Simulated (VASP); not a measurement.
# Run report: LuAl3N4, density-of-states run (part 1 of 2)

LuAl3N4 (Pmn2₁, 16 atoms in the cell), computed with Kohn-Sham DFT of a periodic cell, PBE, VASP PAW PBE potentials, recommended, no spin polarisation (VASP 6.6.1).

The structure was built on a prototype by a generator; it need not be a known phase. The run did not end well.

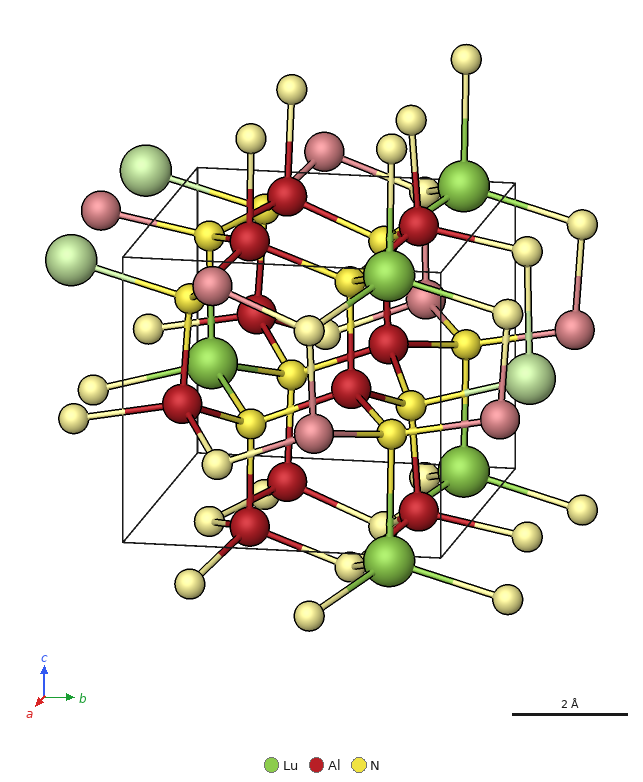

The structure as given in the input (ball-and-stick view of the cell of the calculation, seen slightly off an axis; neighbours outside the cell are drawn fainter).

INCAR:
```
SYSTEM = LuAl3N4
PREC = Accurate
ENCUT = 520
EDIFF = 1E-6
ISMEAR = 0
SIGMA = 0.03
LREAL = .FALSE.
LASPH = .TRUE.
NELM = 80
ALGO = Fast
ISIF = 2
LWAVE = .FALSE.
LCHARG = .TRUE.
GGA = PE
NBANDS = 68
KPAR = 8
```

KPOINTS:
```
Automatic mesh
0
G
  4 4 6
  0 0 0
```

POSCAR:
```
LuAl3N4                                 
1.0
    6.5856851579      0.0000000000      0.0000000000
    0.0000000000      5.6733895848      0.0000000000
    0.0000000000      0.0000000000      5.1455078637
  Lu              Al              N             
     2     6     8
Direct
     0.0000000000000000    0.8374853828502528    0.9802627786657876
     0.5000000000000000    0.1625146171497473    0.4802627786657875
     0.0000000000000000    0.1863576315143674    0.4959160477135161
     0.5000000000000000    0.8136423684856325    0.9959160477135163
     0.2501802082816719    0.6596655063744932    0.4954476673684683
     0.7498197917183280    0.6596655063744932    0.4954476673684683
     0.7501802082816720    0.3403344936255069    0.9954476673684682
     0.2498197917183281    0.3403344936255069    0.9954476673684682
     0.0000000000000000    0.2105991806235337    0.8655550473280237
     0.5000000000000000    0.7894008193764662    0.3655550473280236
     0.2738930380078473    0.6502731268973406    0.8632113482801388
     0.7261069619921526    0.6502731268973406    0.8632113482801388
     0.0000000000000000    0.8453584878522803    0.4252077149954474
     0.7738930380078474    0.3497268731026594    0.3632113482801388
     0.2261069619921527    0.3497268731026594    0.3632113482801388
     0.5000000000000000    0.1546415121477198    0.9252077149954473
```

Run on 8 threads of Intel Xeon (Granite Rapids), 192 GiB of memory available, shared host.

Launched with:
```bash
cat potpaw_PBE.64/Lu/POTCAR potpaw_PBE.64/Al/POTCAR potpaw_PBE.64/N/POTCAR > POTCAR
mpirun -np 8 vasp_std > vasp.out
```

OSZICAR:
```
N       E                     dE             d eps       ncg     rms          rms(c)
DAV:   1     0.104789036828E+04    0.10479E+04   -0.41758E+04  7876   0.412E+03
DAV:   2     0.124161908363E+03   -0.92373E+03   -0.85459E+03  6364   0.838E+02
DAV:   3    -0.111951380626E+03   -0.23611E+03   -0.22388E+03  5940   0.216E+02
DAV:   4    -0.139247539742E+03   -0.27296E+02   -0.26989E+02  6440   0.705E+01
DAV:   5    -0.141203232706E+03   -0.19557E+01   -0.19511E+01  8640   0.179E+01    0.270E+01
RMM:   6    -0.118924274896E+03    0.22279E+02   -0.78569E+01  7463   0.274E+01    0.113E+01
RMM:   7    -0.120430611528E+03   -0.15063E+01   -0.22425E+01  8737   0.169E+01    0.680E+00
RMM:   8    -0.120119141505E+03    0.31147E+00   -0.23139E+00  8564   0.633E+00    0.339E+00
RMM:   9    -0.120260587503E+03   -0.14145E+00   -0.12480E+00  8719   0.462E+00    0.178E+00
RMM:  10    -0.120208698586E+03    0.51889E-01   -0.88964E-01  9070   0.304E+00    0.742E-01
[... 60 further cycles ...]
RMM:  71    -0.120283801832E+03   -0.92826E-05   -0.15592E-04  5115   0.319E-02    0.475E-02
RMM:  72    -0.120283812187E+03   -0.10355E-04   -0.18514E-04  4457   0.296E-02    0.485E-02
RMM:  73    -0.120283819111E+03   -0.69235E-05   -0.14993E-04  4324   0.289E-02    0.460E-02
RMM:  74    -0.120283828960E+03   -0.98495E-05   -0.18103E-04  4048   0.282E-02    0.439E-02
RMM:  75    -0.120283833533E+03   -0.45732E-05   -0.14111E-04  5185   0.297E-02    0.323E-02
RMM:  76    -0.120283843119E+03   -0.95858E-05   -0.18370E-04  5022   0.280E-02    0.262E-02
RMM:  77    -0.120283848683E+03   -0.55638E-05   -0.13716E-04  4649   0.275E-02    0.209E-02
RMM:  78    -0.120283858443E+03   -0.97601E-05   -0.17629E-04  4367   0.263E-02    0.202E-02
RMM:  79    -0.120283864305E+03   -0.58613E-05   -0.13363E-04  4519   0.262E-02    0.176E-02
RMM:  80    -0.120283873641E+03   -0.93365E-05   -0.16938E-04  4561   0.258E-02
   1 F= -.12028387E+03 E0= -.12028387E+03  d E =-.808520E-12
```

Parts of OUTCAR:
```
SYSTEM = LuAl3N4
   PREC = Accurate
   ENCUT = 520
   EDIFF = 1E-6
   ISMEAR = 0
   LREAL = .FALSE.
   LASPH = .TRUE.
   NELM = 80
   ISIF = 2
   GGA = PE

 ion  position               nearest neighbor table
   1  0.000  0.837  0.980-  11 2.18  12 2.18   9 2.20  13 2.29   5 3.16   6 3.16   3 3.18   7 3.27
                             8 3.27   6 3.28   5 3.28   8 3.29   7 3.29   4 3.30   4 3.30   3 3.31
   2  0.500  0.163  0.480-  14 2.18  15 2.18  10 2.20  16 2.29   7 3.16   8 3.16   4 3.18   5 3.27
                             6 3.27   8 3.28   7 3.28   5 3.29   6 3.29   3 3.30   3 3.30   4 3.31
   3  0.000  0.186  0.496-  14 1.88  15 1.88   9 1.91  13 1.97   5 3.15   6 3.15   7 3.17   8 3.17
                             7 3.18   8 3.18   1 3.18   2 3.30   2 3.30   1 3.31
   4  0.500  0.814  0.996-  11 1.88  12 1.88  10 1.91  16 1.97   7 3.15   8 3.15   5 3.17   6 3.17
                             5 3.18   6 3.18   2 3.18   1 3.30   1 3.30   2 3.31
   5  0.250  0.660  0.495-  15 1.89  11 1.90  10 1.92  13 1.99   8 3.15   8 3.15   3 3.15   1 3.16
                             4 3.17   4 3.18   2 3.27   1 3.28   6 3.29   2 3.29   6 3.30
   6  0.750  0.660  0.495-  14 1.89  12 1.90  10 1.92  13 1.99   7 3.15   7 3.15   3 3.15   1 3.16
                             4 3.17   4 3.18   2 3.27   1 3.28   5 3.29   2 3.29   5 3.30
   7  0.750  0.340  0.995-  12 1.89  14 1.90   9 1.92  16 1.99   6 3.15   6 3.15   4 3.15   2 3.16
                             3 3.17   3 3.18   1 3.27   2 3.28   8 3.29   1 3.29   8 3.30
   8  0.250  0.340  0.995-  11 1.89  15 1.90   9 1.92  16 1.99   5 3.15   5 3.15   4 3.15   2 3.16
                             3 3.17   3 3.18   1 3.27   2 3.28   7 3.29   1 3.29   7 3.30
   9  0.000  0.211  0.866-   3 1.91   7 1.92   8 1.92   1 2.20
  10  0.500  0.789  0.366-   4 1.91   5 1.92   6 1.92   2 2.20
  11  0.274  0.650  0.863-   4 1.88   8 1.89   5 1.90   1 2.18
  12  0.726  0.650  0.863-   4 1.88   7 1.89   6 1.90   1 2.18
  13  0.000  0.845  0.425-   3 1.97   5 1.99   6 1.99   1 2.29
  14  0.774  0.350  0.363-   3 1.88   6 1.89   7 1.90   2 2.18
  15  0.226  0.350  0.363-   3 1.88   5 1.89   8 1.90   2 2.18
  16  0.500  0.155  0.925-   4 1.97   7 1.99   8 1.99   2 2.29

  LATTYP: Found a simple orthorhombic cell.
 ALAT       =     5.1455078637
 B/A-ratio  =     1.1025907909
 C/A-ratio  =     1.2798902134

  Lattice vectors:

 A1 = (   0.0000000000,   0.0000000000,  -5.1455078637)
 A2 = (   0.0000000000,   5.6733895848,   0.0000000000)
 A3 = (   6.5856851579,   0.0000000000,   0.0000000000)

Analysis of symmetry for initial positions (statically):
=====================================================================
 Subroutine PRICEL returns:
 Original cell was already a primitive cell.

 Routine SETGRP: Setting up the symmetry group for a
 simple orthorhombic supercell.

 Subroutine GETGRP returns: Found  4 space group operations
 (whereof  2 operations were pure point group operations)
 out of a pool of  8 trial point group operations.

The static configuration has the point symmetry C_1h.
 The point group associated with its full space group is C_2v.

Analysis of symmetry for dynamics (positions and initial velocities):
=====================================================================
 Subroutine PRICEL returns:
 Original cell was already a primitive cell.

 Routine SETGRP: Setting up the symmetry group for a
 simple orthorhombic supercell.

 Subroutine GETGRP returns: Found  4 space group operations
 (whereof  2 operations were pure point group operations)
 out of a pool of  8 trial point group operations.

The dynamic configuration has the point symmetry C_1h.
 The point group associated with its full space group is C_2v.

 Subroutine INISYM returns: Found  4 space group operations
 (whereof  2 operations are pure point group operations),
 and found     1 'primitive' translations

----------------------------------------------------------------------------------------

                                     Primitive cell

  volume of cell :     192.2524

  direct lattice vectors                    reciprocal lattice vectors
     6.585685158  0.000000000  0.000000000     0.151844489  0.000000000  0.000000000
     0.000000000  5.673389585  0.000000000     0.000000000  0.176261472  0.000000000
     0.000000000  0.000000000  5.145507864     0.000000000  0.000000000  0.194344276

  length of vectors
     6.585685158  5.673389585  5.145507864     0.151844489  0.176261472  0.194344276

  position of ions in fractional coordinates (direct lattice)
     0.000000000  0.837485383  0.980262779
     0.500000000  0.162514617  0.480262779
     0.000000000  0.186357632  0.495916048
     0.500000000  0.813642368  0.995916048
     0.250180208  0.659665506  0.495447667
     0.749819792  0.659665506  0.495447667
     0.750180208  0.340334494  0.995447667
     0.249819792  0.340334494  0.995447667
     0.000000000  0.210599181  0.865555047
     0.500000000  0.789400819  0.365555047
     0.273893038  0.650273127  0.863211348
     0.726106962  0.650273127  0.863211348
     0.000000000  0.845358488  0.425207715
     0.773893038  0.349726873  0.363211348
     0.226106962  0.349726873  0.363211348
     0.500000000  0.154641512  0.925207715

  ion indices of the primitive-cell ions
   primitive index   ion index
                 1           1
                 2           2
                 3           3
                 4           4
                 5           5
                 6           6
                 7           7
                 8           8
                 9           9
                10          10
                11          11
                12          12
                13          13
                14          14
                15          15
                16          16

----------------------------------------------------------------------------------------

 KPOINTS: Automatic mesh

Automatic generation of k-mesh.
 Grid dimensions read from file:
 generate k-points for:    4    4    6

 Generating k-lattice:

  Cartesian coordinates                     Fractional coordinates (reciprocal lattice)
     0.037961122  0.000000000  0.000000000     0.250000000  0.000000000  0.000000000
     0.000000000  0.044065368  0.000000000     0.000000000  0.250000000  0.000000000
     0.000000000  0.000000000  0.032390713     0.000000000  0.000000000  0.166666667

  Length of vectors
     0.037961122  0.044065368  0.032390713

  Shift w.r.t. Gamma in fractional coordinates (k-lattice)
     0.000000000  0.000000000  0.000000000

 Subroutine IBZKPT returns following result:
 ===========================================

 Found     36 irreducible k-points:

 Following reciprocal coordinates:
            Coordinates               Weight
  0.000000  0.000000  0.000000      1.000000
  0.250000  0.000000  0.000000      2.000000
  0.500000  0.000000  0.000000      1.000000
  0.000000  0.250000  0.000000      2.000000
  0.250000  0.250000  0.000000      4.000000
  0.500000  0.250000  0.000000      2.000000
  0.000000  0.500000  0.000000      1.000000
  0.250000  0.500000  0.000000      2.000000
  0.500000  0.500000  0.000000      1.000000
  0.000000  0.000000  0.166667      2.000000
  0.250000  0.000000  0.166667      4.000000
  0.500000  0.000000  0.166667      2.000000
  0.000000  0.250000  0.166667      4.000000
  0.250000  0.250000  0.166667      8.000000
  0.500000  0.250000  0.166667      4.000000
  0.000000  0.500000  0.166667      2.000000
  0.250000  0.500000  0.166667      4.000000
  0.500000  0.500000  0.166667      2.000000
  0.000000  0.000000  0.333333      2.000000
  0.250000  0.000000  0.333333      4.000000
  0.500000  0.000000  0.333333      2.000000
  0.000000  0.250000  0.333333      4.000000
  0.250000  0.250000  0.333333      8.000000
  0.500000  0.250000  0.333333      4.000000
 [... further k-points ...]
   k-points           NKPTS =     36   k-points in BZ     NKDIM =     36   number of bands    NBANDS=     68
   number of dos      NEDOS =    301   number of ions     NIONS =     16
   total plane-waves  NPLWV =  84000
   dimension x,y,z NGX =    50 NGY =   42 NGZ =   40
   dimension x,y,z NGXF=   100 NGYF=   84 NGZF=   80
   ions per type =               2   6   8
   NGX,Y,Z   is equivalent  to a cutoff of  12.62, 12.31, 12.92 a.u.
   NGXF,Y,Z  is equivalent  to a cutoff of  25.24, 24.61, 25.85 a.u.
 SYSTEM =  LuAl3N4
   PREC   = accura    normal or accurate (medium, high low for compatibility)
   ISTART =      0    job   : 0-new  1-cont  2-samecut
   ICHARG =      2    charge: 1-file 2-atom 10-const
   ISPIN  =      1    spin polarized calculation?
   LNONCOLLINEAR =      F non collinear calculations
   LSORBIT =      F    spin-orbit coupling
   LASPH  =      T    aspherical Exc in radial PAW
   ENCUT  =  520.0 eV  38.22 Ry    6.18 a.u.  12.25 10.55  9.57*2*pi/ulx,y,z
   NELM   =     80;   NELMIN=  2; NELMDL= -5     # of ELM steps
   EDIFF  = 0.1E-05   stopping-criterion for ELM
   LREAL  =      F    real-space projection
   EDIFFG = 0.1E-04   stopping-criterion for IOM
   NSW    =      0    number of steps for IOM
   IBRION =     -1    ionic relax: 0-MD 1-quasi-New 2-CG
   NFREE  =      0    steps in history (QN), initial steepest desc. (CG)
   ISIF   =      2    stress and relaxation
   ISYM   =      2    0-nonsym 1-usesym 2-fastsym
   POTIM  = 0.5000    time-step for ionic-motion
   TEBEG  =    0.0;   TEEND  =   0.0 temperature during run
   PSTRESS=    0.0 pullay stress
   NELECT =     108.0000    total number of electrons
   NUPDOWN=      -1.0000    fix difference up-down
   EMIN   =  10.00;   EMAX   =-10.00  energy-range for DOS
   EFERMI =   0.00;   METHOD = LEGACY
   ISMEAR =     0;   SIGMA  =   0.03  broadening in eV -4-tet -1-fermi 0-gaus
   EFERMI_NEDOS =   21; number of points for ismear=-14 and -15
   IALGO  =     68    algorithm
   IMIX   =      4    mixing-type and parameters
     AMIX     =   0.40;   BMIX     =  1.00
     AMIX_MAG =   1.60;   BMIX_MAG =  1.00
  volume/ion in A,a.u.               =      12.02        81.09
  Fermi-wavevector in a.u.,A,eV,Ry     =   1.350803  2.552648 24.826140  1.824670
  Thomas-Fermi vector in A             =   2.478278
   LORBIT       =      0    0 simple, 1 ext, 2 COOP (PROOUT), +10 PAW based schemes
   GGA     = PE    functional components
   LHFCALC =     F    Hartree Fock is set to
   AEXX    =    0.0000 exact exchange contribution
   IVDW    =     0    specifies the selected vdW correction
   LEPSILON=     F    determine dielectric tensor
   LRPA    =     F    only Hartree local field effects (RPA)
 non-spin polarized calculation
 RMM-DIIS sequential band-by-band and
 Gauss-broadening in eV      SIGMA  =   0.03
  energy-cutoff  :      520.00
  volume of cell :      192.25
 maximum number of plane-waves:      5202
 NGX is ok and might be reduce to    50
   NGX = 25   NGY = 21   NGZ = 19

 number of electron     107.9999973 magnetization

 Free energy of the ion-electron system (eV)
  ---------------------------------------------------
  ext. energy  EPLUGINS =         0.00000000
  ---------------------------------------------------
  free energy    TOTEN  =      -120.28387364 eV

  energy without entropy =     -120.28387364  energy(sigma->0) =     -120.28387364

 E-fermi :   4.5976     XC(G=0): -10.9637     alpha+bet :-13.8702

 val. band max:        4.4637237226   @ k =   0.2500   0.5000   0.0000
 cond. band min:       7.6613013863   @ k =   0.0000   0.0000   0.0000
 fundamental gap:      3.1975776637
 Fermi energy:         4.5975989828

 k-point     1 :       0.0000    0.0000    0.0000
  band No.  band energies     occupation
      1     -49.1151      2.00000
      2     -49.1148      2.00000
      3     -20.0224      2.00000
      4     -20.0016      2.00000
      5     -19.9784      2.00000
      6     -19.9763      2.00000
      7     -19.9578      2.00000
      8     -19.9476      2.00000
      9      -9.9148      2.00000
     10      -8.4515      2.00000
     11      -8.3272      2.00000
     12      -8.2063      2.00000
     13      -7.9692      2.00000
     14      -7.7733      2.00000
     15      -7.5551      2.00000
     16      -7.5188      2.00000
     17      -0.5520      2.00000
     18      -0.4245      2.00000
     19       0.1370      2.00000
     20       0.1750      2.00000
     21       0.5008      2.00000
     22       0.8609      2.00000
     23       0.8725      2.00000
     24       0.9491      2.00000
     25       1.5184      2.00000
     26       1.7407      2.00000
     27       1.9723      2.00000
     28       1.9844      2.00000
     29       2.0247      2.00000
     30       2.0563      2.00000
     31       2.0635      2.00000
     32       2.0668      2.00000
     33       2.1191      2.00000
     34       2.1343      2.00000
     35       2.1345      2.00000
     36       2.1866      2.00000
     37       2.1939      2.00000
     38       2.2528      2.00000
     39       2.3058      2.00000
     40       2.3538      2.00000
     41       2.6963      2.00000
     42       2.9495      2.00000
     43       3.0207      2.00000
     44       3.0222      2.00000
     45       3.4445      2.00000
     46       3.4702      2.00000
     47       3.5504      2.00000
     48       3.5535      2.00000
     49       3.6500      2.00000
     50       3.9249      2.00000
     51       3.9668      2.00000
     52       4.0316      2.00000
     53       4.3124      2.00000
     54       4.4301      2.00000
     55       7.6613      0.00000
```

Run time: the VASP run behind this (16 atoms in its input) lasted 6.8 min of wall time on 8 MPI ranks of Intel Xeon 6975P-C (Granite Rapids). The machine was shared, so the time is rough.
